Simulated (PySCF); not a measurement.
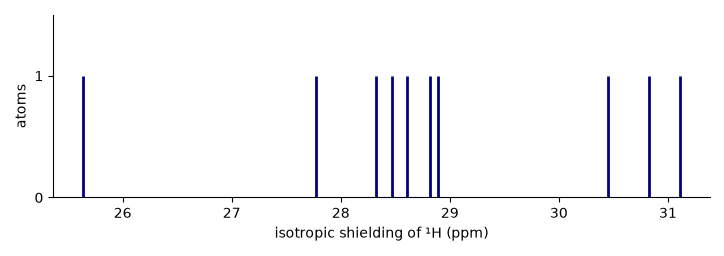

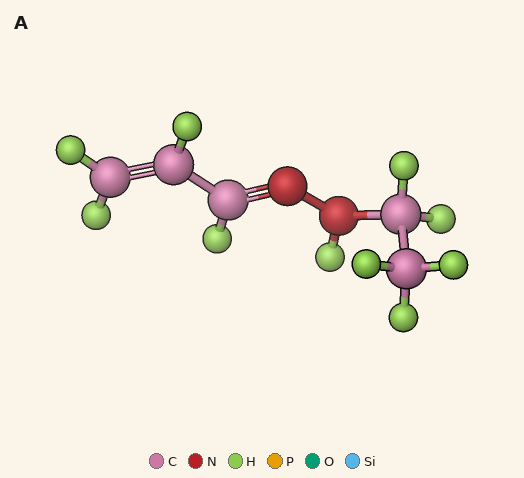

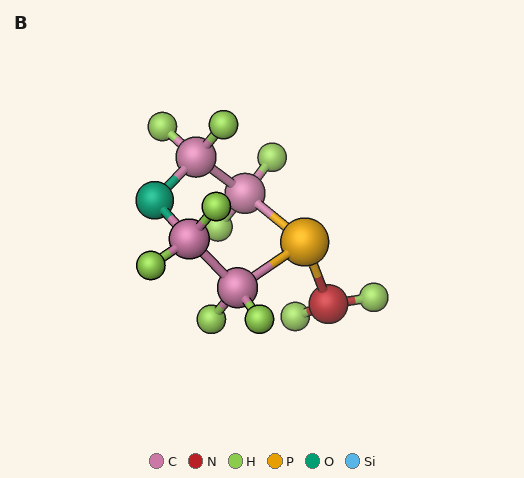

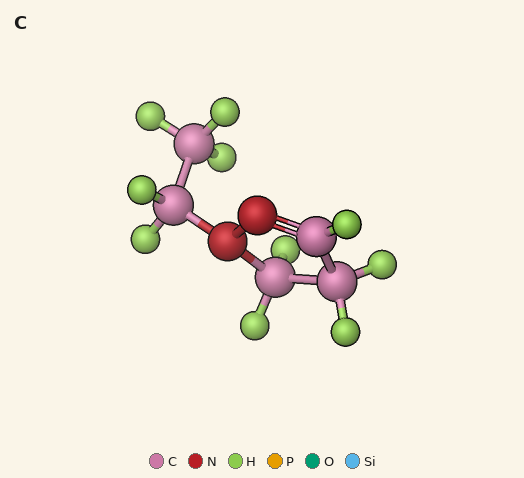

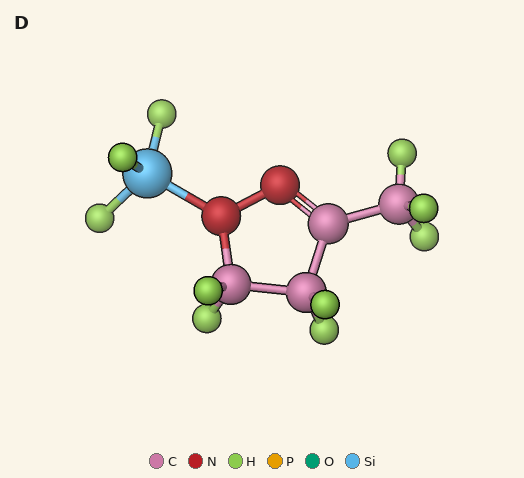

The sticks are computed shieldings of one of the molecules, for one fixed geometry (GFN2-xTB) with near-equal lines merged to their mean. Low shielding means a high chemical shift. Method: GIAO PBE0/pcSseg-1 NMR shielding, non-relativistic, gas phase (PySCF 2.14.0).

Which molecule gives this pattern?

Answer. C, `CCN1CCC=N1`. Its 10 H atoms give lines at 25.64, 27.77, 28.32, 28.47, 28.60, 28.82, 28.89, 30.45, 30.83, 31.11 ppm.

The geometry is semi-empirical. Around P, Si such bond lengths and angles can be off by a tenth of an ångström or more and by several degrees, and values that hang on the shape move with them.

Timing: 4 timed runs behind this (PBE0/pcSseg-1 NMR shielding; inputs of 17 atoms) took 66 to 79 s of wall time each, on one thread (processor not recorded).
